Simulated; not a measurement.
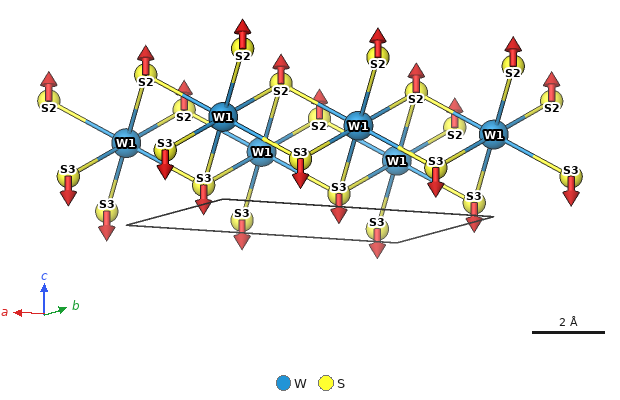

This is a relaxation of a free-standing layer of WS2 (a generated structure, set up in P-3m1) (coarse preliminary run). The starting structure is drawn; red arrows show the displacements (the part carried along by the change of the cell is left out), magnified 5 times.

Style: ball-and-stick. Shown: the 2 × 1 repeat of the cell, outlined in the plane, without the vacuum, from a free direction.

These are results of DFT PBE, scalar-relativistic, plane waves, PAW, not measurements.

Input file:
```yaml
crystal:
  lattice:
    - [3.92545394, 0.0, 0.0]
    - [-1.96272697, 3.3995426, 0.0]
    - [0.0, 0.0, 17.0]
  atoms:
    - { symbol: W, position: [0.0, 0.0, 0.5] }
    - { symbol: S, position: [0.33333333, 0.66666667, 0.58209419] }
    - { symbol: S, position: [0.66666667, 0.33333333, 0.41790581] }
  periodic: [true, true, false]
basis:
  ecutwfc: 420
kpoints:
  mp_grid: { grid: [6, 6, 1] }
hamiltonian:
  xc: pbe
scf:
  occupations: { method: gaussian, width: 0.1 }
  lower_state_search: "off"
output:
  forces: true
  stress: true
  eigenvalues: true
  populations: true
magnetization:
  spin_polarized: true
relax:
  adjacent_minimum: "off"
  f_tol: 0.04
  max_steps: 70
  cell: { stress_2d_tol: 0.16 }
```

Launched with:
```bash
dft run input.yaml --threads 1 --pin off --max-ram 2048MiB --backend cpu --events-out ev --progress --plain --runs-dir out
```

Q: Atoms of which element are displaced furthest, and by how much?

A: Sulfur: up to 0.18 Å, against 0.00 Å for tungsten.

Q: What did the optimiser do to the structure, and how much energy did it gain?

A: The largest moves, 0.18 Å, are those of S2 and S3. S2 goes along the normal (+c). W stays in place. In the plane the drawn cell goes a 7.851 → 6.426 Å (−18.2 %), b 3.925 → 3.213 Å (−18.2 %). Among the contacts that change: W1–W1 3.925 → 3.213 Å, W1–S2 2.662 → 2.432 Å. Bond angles that change, for instance: S2–W1–S2 95.0° → 82.7°, W1–S2–W1 95.0° → 82.7°, S2–W1–S3 85.0° → 97.3°. After 7 accepted moves (8 points after the start) the energy has fallen by 729 meV per atom. The largest force component goes from 1.9 to 0.0054 eV/Å. At 1 point the geometry stayed and the basis and grid were re-selected for the new cell (energy shift of 0.5 meV per atom at most each time). The program noted that it reset the height of the cell. The run may lie on a higher electronic state than the lowest, so the end point isn't shown to be the ground-state structure. The run took 65 s on 1 thread of AMD EPYC 9R45 96-Core Processor (Zen 5), on a shared host, peak memory 0.73 GiB.
